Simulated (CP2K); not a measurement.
# Inner-shell spectrum of 2-vinylthiophene, part 2 of 2

Where do the core excitations of 2-vinylthiophene lie (C K edge), and which settings decide that?

CP2K 2026.2; core excitations of 2-vinylthiophene by linear-response TDDFT with core-valence separation.

So far. Step 2 (Relaxing the start structure): The optimisation converged. Bond lengths (Å): C1–C2 1.346, C2–C3 1.454, C3–C4 1.388, C3–S7 1.737, C4–C5 1.416, C5–C6 1.381, C6–S7 1.712, C–H 1.085 to 1.093.

**4. GW2X correction, C K edge**

Level of this step: core excitations by linear-response TDDFT with core-valence separation, all-electron GAPW, PBEh(45%), GW2X correction of the core level (CP2K).

Changed: GW2X switched on. The orbitals of the earlier run with this functional and basis are copied in, so most of the SCF is skipped.

Input file run.inp:

```
&GLOBAL
  PROJECT mol
  RUN_TYPE ENERGY
  PRINT_LEVEL LOW
  PREFERRED_DIAG_LIBRARY SCALAPACK
&END GLOBAL
&FORCE_EVAL
  &DFT
    BASIS_SET_FILE_NAME EMSL_BASIS_SETS
    POTENTIAL_FILE_NAME POTENTIAL
    AUTO_BASIS RI_XAS MEDIUM
    CHARGE 0
    &MGRID
      CUTOFF 300
      REL_CUTOFF 50
      NGRIDS 5
    &END MGRID
    &QS
      METHOD GAPW
    &END QS
    &POISSON
      PERIODIC NONE
      PSOLVER WAVELET
    &END POISSON
    &SCF
      SCF_GUESS RESTART
      EPS_SCF 1.0E-07
      MAX_SCF 60
    &END SCF
    &XC
      &XC_FUNCTIONAL
        &HYB_GGA_XC_PBEH
          _BETA 0.45
        &END HYB_GGA_XC_PBEH
      &END XC_FUNCTIONAL
      &HF
        FRACTION 0.45
        &MEMORY
          MAX_MEMORY 4800
        &END MEMORY
      &END HF
    &END XC
    &XAS_TDP
      &DONOR_STATES
        DEFINE_EXCITED BY_INDEX
        ATOM_LIST 1 2 3 4 5 6
        STATE_TYPES 1s 1s 1s 1s 1s 1s
        N_SEARCH 11
        LOCALIZE
      &END DONOR_STATES
      TAMM_DANCOFF T
      N_EXCITED 30
      GRID C 150 200
      &KERNEL
        RI_REGION 3
        &XC_FUNCTIONAL
          &HYB_GGA_XC_PBEH
            _BETA 0.45
          &END HYB_GGA_XC_PBEH
        &END XC_FUNCTIONAL
        &EXACT_EXCHANGE
          FRACTION 0.45
        &END EXACT_EXCHANGE
      &END KERNEL
      &GW2X
      &END GW2X
    &END XAS_TDP
    &LOCALIZE
    &END LOCALIZE
  &END DFT
  &SUBSYS
    &CELL
      ABC 15 15 15
      PERIODIC NONE
    &END CELL
    &TOPOLOGY
      &CENTER_COORDINATES
      &END CENTER_COORDINATES
    &END TOPOLOGY
    &COORD
      C    -2.546739    0.189272    0.106515
      C    -1.518226   -0.629323    0.396174
      C    -0.109007   -0.354087    0.169493
      C     0.524388    0.756095   -0.372827
      C     1.933482    0.626832   -0.425066
      C     2.377838   -0.580333    0.077228
      S     1.070744   -1.550103    0.609725
      H    -3.571244   -0.112683    0.316265
      H    -2.402444    1.172481   -0.341807
      H    -1.741901   -1.600885    0.844947
      H    -0.016489    1.633353   -0.721909
      H     2.601578    1.391097   -0.817154
      H     3.398020   -0.941716    0.158415
    &END COORD
    &KIND C
      BASIS_SET aug-cc-pVDZ
      POTENTIAL ALL
    &END KIND
    &KIND S
      BASIS_SET aug-cc-pVDZ
      POTENTIAL ALL
    &END KIND
    &KIND H
      BASIS_SET aug-cc-pVDZ
      POTENTIAL ALL
    &END KIND
  &END SUBSYS
&END FORCE_EVAL
```

The run is started by

```sh
> OMP_NUM_THREADS=2 cp2k.psmp -i run.inp -o run.out
```

Numbers of over 12 decimals in the logs are rounded to 6 here.

The program printed:

```text
 [... SCF ...]
 Total energy:                                              -630.068671
 [...]
  # Start of calculations for donor state of type 1s for atom   4 of kind C
    The following localized MO(s) have been associated with the donor state(s)
    based on the overlap with the components of a minimal STO basis:
                                             Spin   MO index     overlap(sum)
                                                1          6          0.97250
    The next best overlap for spin 1 is 0.00000 for MO with index    1
    Mulliken population analysis retricted to the associated MO(s) yields:
                                                  Spin  MO index     charge
                                                     1         6      0.970
    - GW2X correction for donor MO with spin  1 and MO index    6:
                             iteration                convergence (eV)
                                     1                       11.114995
                                     2                        2.348386
                                     3                        0.038597
                                     4                        0.000009
      Final GW2X shift for this donor MO (eV):   5.601381
    Calculations done:
    First singlet XAS excitation energy (eV):                286.898170
    Ionization potentials for XPS (GW2X):                    291.778683
  # Start of calculations for donor state of type 1s for atom   6 of kind C
    The following localized MO(s) have been associated with the donor state(s)
    based on the overlap with the components of a minimal STO basis:
                                             Spin   MO index     overlap(sum)
                                                1          3          0.98187
    The next best overlap for spin 1 is 0.00000 for MO with index    1
    Mulliken population analysis retricted to the associated MO(s) yields:
                                                  Spin  MO index     charge
                                                     1         3      0.981
    - GW2X correction for donor MO with spin  1 and MO index    3:
                             iteration                convergence (eV)
[...]
Final GW2X shift for this donor MO (eV):   5.081796
    Calculations done:
    First singlet XAS excitation energy (eV):                286.813225
    Ionization potentials for XPS (GW2X):                    291.922741
  # Computing the RI 3-center Exchange integrals for batch    2(/   3) of 2 atoms of kind: C
  # Start of calculations for donor state of type 1s for atom   3 of kind C
    The following localized MO(s) have been associated with the donor state(s)
    based on the overlap with the components of a minimal STO basis:
                                             Spin   MO index     overlap(sum)
[...]
The following localized MO(s) have been associated with the donor state(s)
    based on the overlap with the components of a minimal STO basis:
                                             Spin   MO index     overlap(sum)
[...]
The next best overlap for spin 1 is 0.00000 for MO with index    1
    Mulliken population analysis retricted to the associated MO(s) yields:
                                                  Spin  MO index     charge
[...]
- GW2X correction for donor MO with spin  1 and MO index    5:
                             iteration                convergence (eV)
[...]
Final GW2X shift for this donor MO (eV):   5.664443
    Calculations done:
    First singlet XAS excitation energy (eV):                287.490923
    Ionization potentials for XPS (GW2X):                    291.908803
  # Computing the RI 3-center Exchange integrals for batch    3(/   3) of 2 atoms of kind: C
  # Start of calculations for donor state of type 1s for atom   1 of kind C
    The following localized MO(s) have been associated with the donor state(s)
    based on the overlap with the components of a minimal STO basis:
                                             Spin   MO index     overlap(sum)
[...]
The next best overlap for spin 1 is 0.00000 for MO with index    1
    Mulliken population analysis retricted to the associated MO(s) yields:
                                                  Spin  MO index     charge
[...]
- GW2X correction for donor MO with spin  1 and MO index    7:
                             iteration                convergence (eV)
[...]
Final GW2X shift for this donor MO (eV):   5.833602
    Calculations done:
    First singlet XAS excitation energy (eV):                286.402651
    Ionization potentials for XPS (GW2X):                    291.842604
  # Start of calculations for donor state of type 1s for atom   2 of kind C
    The following localized MO(s) have been associated with the donor state(s)
    based on the overlap with the components of a minimal STO basis:
                                             Spin   MO index     overlap(sum)
                                                1          4          0.98199
    The next best overlap for spin 1 is 0.00000 for MO with index    1
    Mulliken population analysis retricted to the associated MO(s) yields:
                                                  Spin  MO index     charge
                                                     1         4      0.981
    - GW2X correction for donor MO with spin  1 and MO index    4:
                             iteration                convergence (eV)
[...]
3                        0.025411
                                     4                        0.000004
      Final GW2X shift for this donor MO (eV):   5.848081
    Calculations done:
    First singlet XAS excitation energy (eV):                287.034422
    Ionization potentials for XPS (GW2X):                    292.339386
  !===========================================================================!
  !     End of TDDFPT driven X-rays absorption spectroscopy calculations      !
  !===========================================================================!
 ENERGY| Total FORCE_EVAL ( QS ) energy [hartree]           -628.201472
```

The job ended after 64 s (2 threads of Arm Neoverse V1, shared host; peak memory 3.1 GiB).

The closing ENERGY line (-628.201 Ha) differs from the SCF total energy (-630.069 Ha); it is printed after the GW2X step and isn't used here.

Against PBEh(45%) in aug-cc-pVDZ, the leading lines move by +5.83 eV (C1, to 286.40), +5.84 eV (C2, to 287.03), +4.97 eV (C3, to 286.90), +5.60 eV (C4, to 286.90), +5.66 eV (C5, to 287.49) and +5.08 eV (C6, to 286.81).

| atom | GW2X shift (eV) | core ionisation energy (eV) | leading line (eV) | term value (eV) |
| --- | --- | --- | --- | --- |
| C1 | 5.83 | 291.84 | 286.40 | 5.44 |
| C2 | 5.85 | 292.34 | 287.03 | 5.31 |
| C3 | 4.97 | 292.00 | 286.90 | 5.10 |
| C4 | 5.60 | 291.78 | 286.90 | 4.88 |
| C5 | 5.66 | 291.91 | 287.49 | 4.42 |
| C6 | 5.08 | 291.92 | 286.81 | 5.11 |

**5. Another basis, C K edge**

Changed: basis from aug-cc-pVDZ to pc-2.

Input file run.inp:

```
&GLOBAL
  PROJECT mol
  RUN_TYPE ENERGY
  PRINT_LEVEL LOW
  PREFERRED_DIAG_LIBRARY SCALAPACK
&END GLOBAL
&FORCE_EVAL
  &DFT
    BASIS_SET_FILE_NAME EMSL_BASIS_SETS
    POTENTIAL_FILE_NAME POTENTIAL
    AUTO_BASIS RI_XAS MEDIUM
    CHARGE 0
    &MGRID
      CUTOFF 300
      REL_CUTOFF 50
      NGRIDS 5
    &END MGRID
    &QS
      METHOD GAPW
    &END QS
    &POISSON
      PERIODIC NONE
      PSOLVER WAVELET
    &END POISSON
    &SCF
      SCF_GUESS ATOMIC
      EPS_SCF 1.0E-07
      MAX_SCF 60
    &END SCF
    &XC
      &XC_FUNCTIONAL
        &HYB_GGA_XC_PBEH
          _BETA 0.45
        &END HYB_GGA_XC_PBEH
      &END XC_FUNCTIONAL
      &HF
        FRACTION 0.45
        &MEMORY
          MAX_MEMORY 4800
        &END MEMORY
      &END HF
    &END XC
    &XAS_TDP
      &DONOR_STATES
        DEFINE_EXCITED BY_INDEX
        ATOM_LIST 1 2 3 4 5 6
        STATE_TYPES 1s 1s 1s 1s 1s 1s
        N_SEARCH 11
        LOCALIZE
      &END DONOR_STATES
      TAMM_DANCOFF T
      N_EXCITED 30
      GRID C 150 200
      &KERNEL
        RI_REGION 3
        &XC_FUNCTIONAL
          &HYB_GGA_XC_PBEH
            _BETA 0.45
          &END HYB_GGA_XC_PBEH
        &END XC_FUNCTIONAL
        &EXACT_EXCHANGE
          FRACTION 0.45
        &END EXACT_EXCHANGE
      &END KERNEL
    &END XAS_TDP
    &LOCALIZE
    &END LOCALIZE
  &END DFT
  &SUBSYS
    &CELL
      ABC 15 15 15
      PERIODIC NONE
    &END CELL
    &TOPOLOGY
      &CENTER_COORDINATES
      &END CENTER_COORDINATES
    &END TOPOLOGY
    &COORD
      C    -2.546739    0.189272    0.106515
      C    -1.518226   -0.629323    0.396174
      C    -0.109007   -0.354087    0.169493
      C     0.524388    0.756095   -0.372827
      C     1.933482    0.626832   -0.425066
      C     2.377838   -0.580333    0.077228
      S     1.070744   -1.550103    0.609725
      H    -3.571244   -0.112683    0.316265
      H    -2.402444    1.172481   -0.341807
      H    -1.741901   -1.600885    0.844947
      H    -0.016489    1.633353   -0.721909
      H     2.601578    1.391097   -0.817154
      H     3.398020   -0.941716    0.158415
    &END COORD
    &KIND C
      BASIS_SET pc-2
      POTENTIAL ALL
    &END KIND
    &KIND S
      BASIS_SET pc-2
      POTENTIAL ALL
    &END KIND
    &KIND H
      BASIS_SET pc-2
      POTENTIAL ALL
    &END KIND
  &END SUBSYS
&END FORCE_EVAL
```

The program printed:

```text
 [... SCF ...]
 Total energy:                                              -630.138547
 [...]
  # Start of calculations for donor state of type 1s for atom   4 of kind C
    The following localized MO(s) have been associated with the donor state(s)
    based on the overlap with the components of a minimal STO basis:
                                             Spin   MO index     overlap(sum)
                                                1          6          0.99874
[...]
Mulliken population analysis retricted to the associated MO(s) yields:
                                                  Spin  MO index     charge
                                                     1         4      0.999
    Calculations done:
    First singlet XAS excitation energy (eV):                280.883276
  !===========================================================================!
  !     End of TDDFPT driven X-rays absorption spectroscopy calculations      !
  !===========================================================================!
 ENERGY| Total FORCE_EVAL ( QS ) energy [hartree]           -630.138547
```

It took 3.4 min on 2 threads; peak memory 4.8 GiB.

Against PBEh(45%) in aug-cc-pVDZ, the leading lines move by -0.32 eV (C1, to 280.25), -0.31 eV (C2, to 280.88), -0.28 eV (C3, to 281.65), -0.27 eV (C4, to 281.03), -0.32 eV (C5, to 281.51) and -0.31 eV (C6, to 281.42); the strength of C1's goes from 0.0467 to 0.0491. The next line of C1 over the strength cut lies 3.94 eV higher, against 3.56.

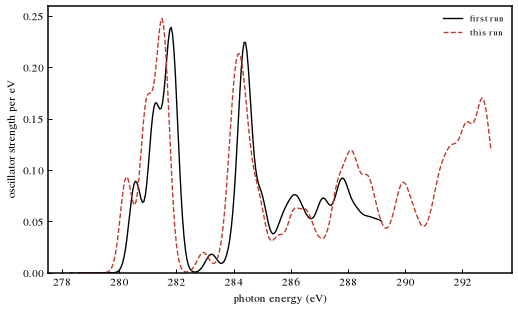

This run beside the first.

**6. The C K edge level by level**

| level | exact exchange (%) | C1 (eV) | C2 (eV) | C3 (eV) | C4 (eV) | C5 (eV) | C6 (eV) |
| --- | --- | --- | --- | --- | --- | --- | --- |
| PBEh(45%) | 45 | 280.57 | 281.19 | 281.93 | 281.30 | 281.83 | 281.73 |
| PBEh(45%) + GW2X | 45 | 286.40 | 287.03 | 286.90 | 286.90 | 287.49 | 286.81 |

Leading lines.

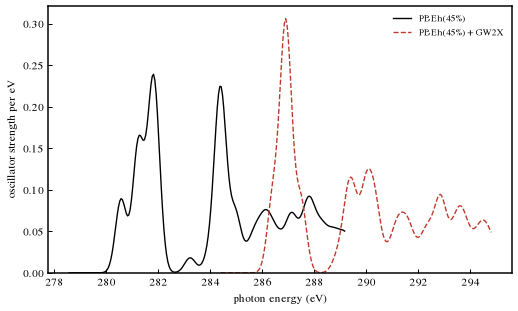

The spectrum at each level.

**7. Outcome**

```json
{
 "C 1s ionisation energy, PBEh(45%) + GW2X": "C1 291.84, C2 292.34, C3 292.00, C4 291.78, C5 291.91 and C6 291.92 eV",
 "C K edge, leading lines, PBEh(45%) + GW2X": "C1 286.40 eV, C2 287.03 eV, C3 286.90 eV, C4 286.90 eV, C5 287.49 eV and C6 286.81 eV"
}
```

What this shows: At PBEh(45%) + GW2X the leading lines run from C1 (bonded to C and 2 H) to C5 (bonded to 2 C and H) over 1.09 eV. Not shown: BHandHLYP at the C K edge, which gave a spurious low root or one that runs against the share of exact exchange. Lines are vertical, at one geometry, with no vibrational structure. GW2X ionisation energies and lines can be off by 1 to 2 eV either way, and a good line position may hide errors that cancel. These values hold no scalar relativity, about 0.1 eV for C 1s. Rydberg lines, and the discretised continuum above threshold, depend on the basis and the box.

[Banner, clock and machine lines of the logs are left out without a mark of their own.]

[Logs are printed without paths, hosts, clocks, repeated set-up lines and the standing remarks that a program may print on its own settings, such as how far it seeks lower states.]

[Hosts, paths, dates, database ids (printed as entryN), source tags and the programs' standing remarks are cut or masked in the printed files.]
